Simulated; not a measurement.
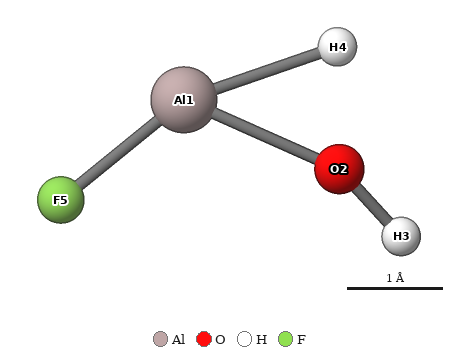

Fig. 1: The starting structure (ball-and-stick view, seen on its broad side; atoms are numbered from 1 in the order of the input). Sticks mark near contacts. Bond lengths as drawn: Al–F 1.67 Å, Al–H 1.71 Å, Al–O 1.81 Å and H–O 0.97 Å.

Run report: AlH2OF, molecular dynamics (part 1 of 5)

System: AlH2OF.
Method: RKS PBE0/def2-SVP.

It belongs to a series of runs on one base structure; here: dynamics from the highest image of the converged band. Figures and captions count atoms from 1; the log counts them from 0 in places.

### The input
```yaml
crystal:
  periodic: [false, false, false]
  atoms:
    - { symbol: Al, position_ang: [0.192822, 0.165081, -0.409464] }
    - { symbol: O, position_ang: [0.766528, -0.016658, 1.301055] }
    - { symbol: H, position_ang: [0.70184, -0.43063, 2.179195] }
    - { symbol: H, position_ang: [1.710491, -0.11226, 0.339036] }
    - { symbol: F, position_ang: [-1.458081, 0.113066, -0.657423] }
basis:
  gaussian: { orbitals: def2-SVP }
hamiltonian:
  xc: pbe0
md:
  timestep: 0.5
  n_steps: 200
  ensemble: nve
  temperature: 100.0
  initial_velocities: maxwell_boltzmann
  seed: 2252
```

Machine: 1 thread of Intel Xeon @ 2.50GHz (Skylake/Cascade Lake), 32 GiB of memory available, shared host.

Run as:
```bash
dft run input.yaml --threads 1 --pin off --max-ram 2048MiB --backend cpu --events-out ev --progress --plain --runs-dir out
```

### Output
```
Engine: dft, x86_64-unknown-linux-gnu
Functional definition: PBE0
  parameter a = 0.25
  parameter kappa = 0.804
  parameter beta = 0.06672455060314922
  exchange = (1 - a)*pbe_x(kappa = kappa, mu = beta*pi^2/3) + a*exact_x
  correlation = pbe_c(beta = beta)
554 factors; integrals over basis functions are off by at most 3.4e-4 eV
mean field evaluation 1: about -11373.8311 eV, gradient 5.8e1 eV
mean field evaluation 2: about -11352.5798 eV, gradient 1.2e2 eV
mean field evaluation 4: about -11379.7360 eV, gradient 8.7e0 eV
mean field evaluation 8: about -11379.8626 eV, gradient 1.8e-2 eV
mean field -11379.86265086 eV, -418.2022388711 hartree, gradient 4.0e-5 eV, S^2 0.000000; 0 other end points of the search recorded, 0 dependent functions left out
the calculation of the forces begins
reference -11379.86267816 eV, -418.2022398743 hartree; 16, 16 occupied and 40, 40 virtual orbitals, 554 factors
md step     0: t =     0.00 fs  T =   100.0 K  F+E_penalty+E_count = -11379.86265086 eV  E_kin = 0.038778 eV  conserved = -11379.82387286 eV  (23 SCF iters)
these checks for a lower state are left out or cut short: starts, cluster_reference, orbital_swaps, neighbouring_geometries, increment
554 factors; integrals over basis functions are off by at most 3.4e-4 eV
mean field evaluation 16: about -11379.8628 eV, gradient 5.1e-4 eV
mean field -11379.86191067 eV, -418.2022116698 hartree, gradient 1.8e-5 eV, S^2 0.000000; 0 other end points of the search recorded, 0 dependent functions left out
the calculation of the forces begins
reference -11379.86193799 eV, -418.2022126735 hartree; 16, 16 occupied and 40, 40 virtual orbitals, 554 factors
md step     1: t =     0.50 fs  T =    98.1 K  F+E_penalty+E_count = -11379.86191067 eV  E_kin = 0.038057 eV  conserved = -11379.82385398 eV  (25 SCF iters)
[... from here on the SCF iterations and repeated set-up lines of each step are left out, up to the last step ...]
md step     2: t =     1.00 fs  T =    93.3 K  F+E_penalty+E_count = -11379.85999432 eV  E_kin = 0.036184 eV  conserved = -11379.82381040 eV  (25 SCF iters)
md step     3: t =     1.50 fs  T =    87.2 K  F+E_penalty+E_count = -11379.85757569 eV  E_kin = 0.033815 eV  conserved = -11379.82376096 eV  (26 SCF iters)
md step     4: t =     2.00 fs  T =    81.8 K  F+E_penalty+E_count = -11379.85542711 eV  E_kin = 0.031703 eV  conserved = -11379.82372403 eV  (23 SCF iters)
md step     5: t =     2.50 fs  T =    78.4 K  F+E_penalty+E_count = -11379.85412919 eV  E_kin = 0.030418 eV  conserved = -11379.82371120 eV  (23 SCF iters)
md step     6: t =     3.00 fs  T =    77.8 K  F+E_penalty+E_count = -11379.85388627 eV  E_kin = 0.030162 eV  conserved = -11379.82372397 eV  (23 SCF iters)
md step     7: t =     3.50 fs  T =    79.3 K  F+E_penalty+E_count = -11379.85450214 eV  E_kin = 0.030749 eV  conserved = -11379.82375352 eV  (26 SCF iters)
md step     8: t =     4.00 fs  T =    81.8 K  F+E_penalty+E_count = -11379.85552087 eV  E_kin = 0.031738 eV  conserved = -11379.82378318 eV  (26 SCF iters)
md step     9: t =     4.50 fs  T =    84.3 K  F+E_penalty+E_count = -11379.85648942 eV  E_kin = 0.032695 eV  conserved = -11379.82379423 eV  (25 SCF iters)
md step    10: t =     5.00 fs  T =    86.3 K  F+E_penalty+E_count = -11379.85724876 eV  E_kin = 0.033475 eV  conserved = -11379.82377403 eV  (25 SCF iters)
md step    11: t =     5.50 fs  T =    88.7 K  F+E_penalty+E_count = -11379.85812622 eV  E_kin = 0.034403 eV  conserved = -11379.82372344 eV  (25 SCF iters)
md step    12: t =     6.00 fs  T =    93.5 K  F+E_penalty+E_count = -11379.85991585 eV  E_kin = 0.036257 eV  conserved = -11379.82365877 eV  (25 SCF iters)
md step    13: t =     6.50 fs  T =   103.2 K  F+E_penalty+E_count = -11379.86362526 eV  E_kin = 0.040021 eV  conserved = -11379.82360389 eV  (25 SCF iters)
md step    14: t =     7.00 fs  T =   120.0 K  F+E_penalty+E_count = -11379.87011110 eV  E_kin = 0.046535 eV  conserved = -11379.82357577 eV  (25 SCF iters)
md step    15: t =     7.50 fs  T =   145.1 K  F+E_penalty+E_count = -11379.87982372 eV  E_kin = 0.056251 eV  conserved = -11379.82357250 eV  (25 SCF iters)
md step    16: t =     8.00 fs  T =   178.6 K  F+E_penalty+E_count = -11379.89283871 eV  E_kin = 0.069265 eV  conserved = -11379.82357342 eV  (25 SCF iters)
md step    17: t =     8.50 fs  T =   220.8 K  F+E_penalty+E_count = -11379.90917351 eV  E_kin = 0.085622 eV  conserved = -11379.82355112 eV  (25 SCF iters)
md step    18: t =     9.00 fs  T =   272.6 K  F+E_penalty+E_count = -11379.92920932 eV  E_kin = 0.105721 eV  conserved = -11379.82348836 eV  (24 SCF iters)
md step    19: t =     9.50 fs  T =   336.8 K  F+E_penalty+E_count = -11379.95397879 eV  E_kin = 0.130592 eV  conserved = -11379.82338675 eV  (24 SCF iters)
md step    20: t =    10.00 fs  T =   417.5 K  F+E_penalty+E_count = -11379.98516721 eV  E_kin = 0.161897 eV  conserved = -11379.82327045 eV  (24 SCF iters)
md step    21: t =    10.50 fs  T =   519.9 K  F+E_penalty+E_count = -11380.02477752 eV  E_kin = 0.201590 eV  conserved = -11379.82318705 eV  (24 SCF iters)
md step    22: t =    11.00 fs  T =   647.9 K  F+E_penalty+E_count = -11380.07445483 eV  E_kin = 0.251244 eV  conserved = -11379.82321065 eV  (24 SCF iters)
md step    23: t =    11.50 fs  T =   802.0 K  F+E_penalty+E_count = -11380.13444761 eV  E_kin = 0.311004 eV  conserved = -11379.82344353 eV  (24 SCF iters)
md step    24: t =    12.00 fs  T =   975.4 K  F+E_penalty+E_count = -11380.20222279 eV  E_kin = 0.378228 eV  conserved = -11379.82399466 eV  (24 SCF iters)
md step    25: t =    12.50 fs  T =  1150.7 K  F+E_penalty+E_count = -11380.27111390 eV  E_kin = 0.446226 eV  conserved = -11379.82488805 eV  (24 SCF iters)
md step    26: t =    13.00 fs  T =  1301.0 K  F+E_penalty+E_count = -11380.33037074 eV  E_kin = 0.504501 eV  conserved = -11379.82587002 eV  (23 SCF iters)
md step    27: t =    13.50 fs  T =  1400.1 K  F+E_penalty+E_count = -11380.36920056 eV  E_kin = 0.542939 eV  conserved = -11379.82626172 eV  (24 SCF iters)
md step    28: t =    14.00 fs  T =  1446.5 K  F+E_penalty+E_count = -11380.38624895 eV  E_kin = 0.560923 eV  conserved = -11379.82532623 eV  (24 SCF iters)
md step    29: t =    14.50 fs  T =  1483.0 K  F+E_penalty+E_count = -11380.39848565 eV  E_kin = 0.575064 eV  conserved = -11379.82342150 eV  (23 SCF iters)
md step    30: t =    15.00 fs  T =  1577.4 K  F+E_penalty+E_count = -11380.43419700 eV  E_kin = 0.611688 eV  conserved = -11379.82250855 eV  (24 SCF iters)
md step    31: t =    15.50 fs  T =  1758.2 K  F+E_penalty+E_count = -11380.50583522 eV  E_kin = 0.681803 eV  conserved = -11379.82403265 eV  (22 SCF iters)
md step    32: t =    16.00 fs  T =  1972.2 K  F+E_penalty+E_count = -11380.59151897 eV  E_kin = 0.764774 eV  conserved = -11379.82674458 eV  (23 SCF iters)
md step    33: t =    16.50 fs  T =  2124.4 K  F+E_penalty+E_count = -11380.65214679 eV  E_kin = 0.823782 eV  conserved = -11379.82836476 eV  (24 SCF iters)
md step    34: t =    17.00 fs  T =  2152.8 K  F+E_penalty+E_count = -11380.66294828 eV  E_kin = 0.834795 eV  conserved = -11379.82815321 eV  (24 SCF iters)
md step    35: t =    17.50 fs  T =  2059.4 K  F+E_penalty+E_count = -11380.62539351 eV  E_kin = 0.798577 eV  conserved = -11379.82681645 eV  (24 SCF iters)
md step    36: t =    18.00 fs  T =  1890.7 K  F+E_penalty+E_count = -11380.55842596 eV  E_kin = 0.733185 eV  conserved = -11379.82524090 eV  (24 SCF iters)
md step    37: t =    18.50 fs  T =  1706.6 K  F+E_penalty+E_count = -11380.48569572 eV  E_kin = 0.661787 eV  conserved = -11379.82390881 eV  (24 SCF iters)
md step    38: t =    19.00 fs  T =  1560.0 K  F+E_penalty+E_count = -11380.42790354 eV  E_kin = 0.604941 eV  conserved = -11379.82296279 eV  (24 SCF iters)
md step    39: t =    19.50 fs  T =  1489.7 K  F+E_penalty+E_count = -11380.40009625 eV  E_kin = 0.577686 eV  conserved = -11379.82241037 eV  (24 SCF iters)
md step    40: t =    20.00 fs  T =  1518.6 K  F+E_penalty+E_count = -11380.41115354 eV  E_kin = 0.588895 eV  conserved = -11379.82225897 eV  (22 SCF iters)
md step    41: t =    20.50 fs  T =  1652.7 K  F+E_penalty+E_count = -11380.46346141 eV  E_kin = 0.640889 eV  conserved = -11379.82257278 eV  (24 SCF iters)
md step    42: t =    21.00 fs  T =  1878.5 K  F+E_penalty+E_count = -11380.55190767 eV  E_kin = 0.728434 eV  conserved = -11379.82347409 eV  (24 SCF iters)
md step    43: t =    21.50 fs  T =  2158.9 K  F+E_penalty+E_count = -11380.66225224 eV  E_kin = 0.837179 eV  conserved = -11379.82507283 eV  (23 SCF iters)
md step    44: t =    22.00 fs  T =  2431.4 K  F+E_penalty+E_count = -11380.77011088 eV  E_kin = 0.942854 eV  conserved = -11379.82725714 eV  (23 SCF iters)
md step    45: t =    22.50 fs  T =  2616.4 K  F+E_penalty+E_count = -11380.84387530 eV  E_kin = 1.014577 eV  conserved = -11379.82929783 eV  (23 SCF iters)
md step    46: t =    23.00 fs  T =  2649.9 K  F+E_penalty+E_count = -11380.85714022 eV  E_kin = 1.027571 eV  conserved = -11379.82956928 eV  (22 SCF iters)
md step    47: t =    23.50 fs  T =  2543.4 K  F+E_penalty+E_count = -11380.81284452 eV  E_kin = 0.986295 eV  conserved = -11379.82654936 eV  (22 SCF iters)
md step    48: t =    24.00 fs  T =  2423.9 K  F+E_penalty+E_count = -11380.76169843 eV  E_kin = 0.939927 eV  conserved = -11379.82177099 eV  (22 SCF iters)
md step    49: t =    24.50 fs  T =  2462.1 K  F+E_penalty+E_count = -11380.77507322 eV  E_kin = 0.954765 eV  conserved = -11379.82030856 eV  (22 SCF iters)
md step    50: t =    25.00 fs  T =  2706.2 K  F+E_penalty+E_count = -11380.87358534 eV  E_kin = 1.049401 eV  conserved = -11379.82418417 eV  (23 SCF iters)
md step    51: t =    25.50 fs  T =  3020.3 K  F+E_penalty+E_count = -11381.00023943 eV  E_kin = 1.171227 eV  conserved = -11379.82901214 eV  (23 SCF iters)
md step    52: t =    26.00 fs  T =  3221.8 K  F+E_penalty+E_count = -11381.08002141 eV  E_kin = 1.249339 eV  conserved = -11379.83068210 eV  (24 SCF iters)
md step    53: t =    26.50 fs  T =  3226.9 K  F+E_penalty+E_count = -11381.08069524 eV  E_kin = 1.251343 eV  conserved = -11379.82935274 eV  (24 SCF iters)
md step    54: t =    27.00 fs  T =  3066.2 K  F+E_penalty+E_count = -11381.01596924 eV  E_kin = 1.189014 eV  conserved = -11379.82695545 eV  (23 SCF iters)
md step    55: t =    27.50 fs  T =  2822.2 K  F+E_penalty+E_count = -11380.91920588 eV  E_kin = 1.094398 eV  conserved = -11379.82480782 eV  (24 SCF iters)
md step    56: t =    28.00 fs  T =  2577.3 K  F+E_penalty+E_count = -11380.82273357 eV  E_kin = 0.999407 eV  conserved = -11379.82332618 eV  (23 SCF iters)
md step    57: t =    28.50 fs  T =  2391.7 K  F+E_penalty+E_count = -11380.74992776 eV  E_kin = 0.927441 eV  conserved = -11379.82248714 eV  (24 SCF iters)
md step    58: t =    29.00 fs  T =  2300.8 K  F+E_penalty+E_count = -11380.71441758 eV  E_kin = 0.892218 eV  conserved = -11379.82219964 eV  (23 SCF iters)
md step    59: t =    29.50 fs  T =  2316.9 K  F+E_penalty+E_count = -11380.72091131 eV  E_kin = 0.898443 eV  conserved = -11379.82246858 eV  (22 SCF iters)
md step    60: t =    30.00 fs  T =  2428.2 K  F+E_penalty+E_count = -11380.76502370 eV  E_kin = 0.941613 eV  conserved = -11379.82341073 eV  (22 SCF iters)
md step    61: t =    30.50 fs  T =  2596.1 K  F+E_penalty+E_count = -11380.83183544 eV  E_kin = 1.006699 eV  conserved = -11379.82513640 eV  (24 SCF iters)
md step    62: t =    31.00 fs  T =  2753.3 K  F+E_penalty+E_count = -11380.89511565 eV  E_kin = 1.067685 eV  conserved = -11379.82743064 eV  (23 SCF iters)
md step    63: t =    31.50 fs  T =  2818.2 K  F+E_penalty+E_count = -11380.92207455 eV  E_kin = 1.092830 eV  conserved = -11379.82924458 eV  (23 SCF iters)
md step    64: t =    32.00 fs  T =  2738.2 K  F+E_penalty+E_count = -11380.89041648 eV  E_kin = 1.061808 eV  conserved = -11379.82860837 eV  (24 SCF iters)
md step    65: t =    32.50 fs  T =  2557.3 K  F+E_penalty+E_count = -11380.81620196 eV  E_kin = 0.991688 eV  conserved = -11379.82451402 eV  (23 SCF iters)
md step    66: t =    33.00 fs  T =  2431.9 K  F+E_penalty+E_count = -11380.76322748 eV  E_kin = 0.943041 eV  conserved = -11379.82018667 eV  (22 SCF iters)
md step    67: t =    33.50 fs  T =  2509.1 K  F+E_penalty+E_count = -11380.79382188 eV  E_kin = 0.972977 eV  conserved = -11379.82084486 eV  (22 SCF iters)
md step    68: t =    34.00 fs  T =  2766.9 K  F+E_penalty+E_count = -11380.89871237 eV  E_kin = 1.072966 eV  conserved = -11379.82574652 eV  (21 SCF iters)
md step    69: t =    34.50 fs  T =  3037.1 K  F+E_penalty+E_count = -11381.00715008 eV  E_kin = 1.177724 eV  conserved = -11379.82942620 eV  (21 SCF iters)
md step    70: t =    35.00 fs  T =  3176.1 K  F+E_penalty+E_count = -11381.06131885 eV  E_kin = 1.231645 eV  conserved = -11379.82967374 eV  (23 SCF iters)
md step    71: t =    35.50 fs  T =  3155.7 K  F+E_penalty+E_count = -11381.05177115 eV  E_kin = 1.223708 eV  conserved = -11379.82806308 eV  (23 SCF iters)
md step    72: t =    36.00 fs  T =  3024.2 K  F+E_penalty+E_count = -11380.99904020 eV  E_kin = 1.172721 eV  conserved = -11379.82631954 eV  (23 SCF iters)
md step    73: t =    36.50 fs  T =  2845.8 K  F+E_penalty+E_count = -11380.92855645 eV  E_kin = 1.103559 eV  conserved = -11379.82499784 eV  (22 SCF iters)
md step    74: t =    37.00 fs  T =  2673.5 K  F+E_penalty+E_count = -11380.86078378 eV  E_kin = 1.036743 eV  conserved = -11379.82404045 eV  (22 SCF iters)
md step    75: t =    37.50 fs  T =  2546.5 K  F+E_penalty+E_count = -11380.81087268 eV  E_kin = 0.987500 eV  conserved = -11379.82337297 eV  (23 SCF iters)
md step    76: t =    38.00 fs  T =  2491.7 K  F+E_penalty+E_count = -11380.78929611 eV  E_kin = 0.966228 eV  conserved = -11379.82306836 eV  (23 SCF iters)
md step    77: t =    38.50 fs  T =  2520.3 K  F+E_penalty+E_count = -11380.80060219 eV  E_kin = 0.977303 eV  conserved = -11379.82329913 eV  (22 SCF iters)
md step    78: t =    39.00 fs  T =  2621.5 K  F+E_penalty+E_count = -11380.84081362 eV  E_kin = 1.016563 eV  conserved = -11379.82425099 eV  (21 SCF iters)
md step    79: t =    39.50 fs  T =  2756.4 K  F+E_penalty+E_count = -11380.89486141 eV  E_kin = 1.068863 eV  conserved = -11379.82599861 eV  (24 SCF iters)
md step    80: t =    40.00 fs  T =  2857.1 K  F+E_penalty+E_count = -11380.93617704 eV  E_kin = 1.107927 eV  conserved = -11379.82824994 eV  (23 SCF iters)
md step    81: t =    40.50 fs  T =  2842.9 K  F+E_penalty+E_count = -11380.93237978 eV  E_kin = 1.102406 eV  conserved = -11379.82997407 eV  (23 SCF iters)
md step    82: t =    41.00 fs  T =  2662.7 K  F+E_penalty+E_count = -11380.86195944 eV  E_kin = 1.032555 eV  conserved = -11379.82940454 eV  (23 SCF iters)
md step    83: t =    41.50 fs  T =  2357.7 K  F+E_penalty+E_count = -11380.73980182 eV  E_kin = 0.914262 eV  conserved = -11379.82553979 eV  (22 SCF iters)
md step    84: t =    42.00 fs  T =  2081.5 K  F+E_penalty+E_count = -11380.62794055 eV  E_kin = 0.807170 eV  conserved = -11379.82077099 eV  (22 SCF iters)
md step    85: t =    42.50 fs  T =  2006.3 K  F+E_penalty+E_count = -11380.59774696 eV  E_kin = 0.777992 eV  conserved = -11379.81975498 eV  (22 SCF iters)
md step    86: t =    43.00 fs  T =  2169.8 K  F+E_penalty+E_count = -11380.66467366 eV  E_kin = 0.841418 eV  conserved = -11379.82325598 eV  (22 SCF iters)
md step    87: t =    43.50 fs  T =  2449.2 K  F+E_penalty+E_count = -11380.77707086 eV  E_kin = 0.949761 eV  conserved = -11379.82731015 eV  (22 SCF iters)
md step    88: t =    44.00 fs  T =  2685.8 K  F+E_penalty+E_count = -11380.87054937 eV  E_kin = 1.041509 eV  conserved = -11379.82904053 eV  (22 SCF iters)
md step    89: t =    44.50 fs  T =  2794.8 K  F+E_penalty+E_count = -11380.91239450 eV  E_kin = 1.083753 eV  conserved = -11379.82864157 eV  (22 SCF iters)
md step    90: t =    45.00 fs  T =  2774.8 K  F+E_penalty+E_count = -11380.90328910 eV  E_kin = 1.076018 eV  conserved = -11379.82727113 eV  (23 SCF iters)
md step    91: t =    45.50 fs  T =  2671.0 K  F+E_penalty+E_count = -11380.86148229 eV  E_kin = 1.035778 eV  conserved = -11379.82570467 eV  (22 SCF iters)
md step    92: t =    46.00 fs  T =  2542.6 K  F+E_penalty+E_count = -11380.81027316 eV  E_kin = 0.985955 eV  conserved = -11379.82431859 eV  (22 SCF iters)
md step    93: t =    46.50 fs  T =  2444.3 K  F+E_penalty+E_count = -11380.77118401 eV  E_kin = 0.947859 eV  conserved = -11379.82332505 eV  (22 SCF iters)
md step    94: t =    47.00 fs  T =  2416.4 K  F+E_penalty+E_count = -11380.75993482 eV  E_kin = 0.937044 eV  conserved = -11379.82289042 eV  (22 SCF iters)
md step    95: t =    47.50 fs  T =  2476.3 K  F+E_penalty+E_count = -11380.78342914 eV  E_kin = 0.960253 eV  conserved = -11379.82317592 eV  (22 SCF iters)
md step    96: t =    48.00 fs  T =  2611.8 K  F+E_penalty+E_count = -11380.83712577 eV  E_kin = 1.012793 eV  conserved = -11379.82433308 eV  (22 SCF iters)
md step    97: t =    48.50 fs  T =  2776.5 K  F+E_penalty+E_count = -11380.90306596 eV  E_kin = 1.076690 eV  conserved = -11379.82637615 eV  (22 SCF iters)
md step    98: t =    49.00 fs  T =  2893.0 K  F+E_penalty+E_count = -11380.95069103 eV  E_kin = 1.121851 eV  conserved = -11379.82884022 eV  (22 SCF iters)
md step    99: t =    49.50 fs  T =  2875.9 K  F+E_penalty+E_count = -11380.94554705 eV  E_kin = 1.115222 eV  conserved = -11379.83032478 eV  (22 SCF iters)
md step   100: t =    50.00 fs  T =  2688.3 K  F+E_penalty+E_count = -11380.87131598 eV  E_kin = 1.042483 eV  conserved = -11379.82883304 eV  (22 SCF iters)
md step   101: t =    50.50 fs  T =  2405.2 K  F+E_penalty+E_count = -11380.75700994 eV  E_kin = 0.932705 eV  conserved = -11379.82430449 eV  (23 SCF iters)
md step   102: t =    51.00 fs  T =  2195.9 K  F+E_penalty+E_count = -11380.67246672 eV  E_kin = 0.851535 eV  conserved = -11379.82093191 eV  (22 SCF iters)
md step   103: t =    51.50 fs  T =  2178.4 K  F+E_penalty+E_count = -11380.66723599 eV  E_kin = 0.844731 eV  conserved = -11379.82250474 eV  (22 SCF iters)
md step   104: t =    52.00 fs  T =  2303.5 K  F+E_penalty+E_count = -11380.71959570 eV  E_kin = 0.893249 eV  conserved = -11379.82634681 eV  (22 SCF iters)
md step   105: t =    52.50 fs  T =  2433.5 K  F+E_penalty+E_count = -11380.77178058 eV  E_kin = 0.943654 eV  conserved = -11379.82812699 eV  (22 SCF iters)
md step   106: t =    53.00 fs  T =  2484.7 K  F+E_penalty+E_count = -11380.79116076 eV  E_kin = 0.963525 eV  conserved = -11379.82763543 eV  (22 SCF iters)
md step   107: t =    53.50 fs  T =  2455.6 K  F+E_penalty+E_count = -11380.77879231 eV  E_kin = 0.952227 eV  conserved = -11379.82656532 eV  (22 SCF iters)
md step   108: t =    54.00 fs  T =  2377.8 K  F+E_penalty+E_count = -11380.74765964 eV  E_kin = 0.922052 eV  conserved = -11379.82560754 eV  (22 SCF iters)
md step   109: t =    54.50 fs  T =  2286.3 K  F+E_penalty+E_count = -11380.71123767 eV  E_kin = 0.886576 eV  conserved = -11379.82466195 eV  (22 SCF iters)
md step   110: t =    55.00 fs  T =  2216.9 K  F+E_penalty+E_count = -11380.68342002 eV  E_kin = 0.859688 eV  conserved = -11379.82373170 eV  (23 SCF iters)
md step   111: t =    55.50 fs  T =  2204.7 K  F+E_penalty+E_count = -11380.67799069 eV  E_kin = 0.854923 eV  conserved = -11379.82306786 eV  (22 SCF iters)
md step   112: t =    56.00 fs  T =  2273.9 K  F+E_penalty+E_count = -11380.70472452 eV  E_kin = 0.881759 eV  conserved = -11379.82296529 eV  (22 SCF iters)
md step   113: t =    56.50 fs  T =  2427.0 K  F+E_penalty+E_count = -11380.76476468 eV  E_kin = 0.941141 eV  conserved = -11379.82362351 eV  (22 SCF iters)
md step   114: t =    57.00 fs  T =  2636.8 K  F+E_penalty+E_count = -11380.84757520 eV  E_kin = 1.022516 eV  conserved = -11379.82505898 eV  (22 SCF iters)
```

The PBE0/def2-SVP dynamics run behind this (5 atoms in its input) took 3.8 min of wall time on one thread of Intel Xeon Platinum 8259CL (Skylake/Cascade Lake). The machine was shared with other jobs. The program was a development build.
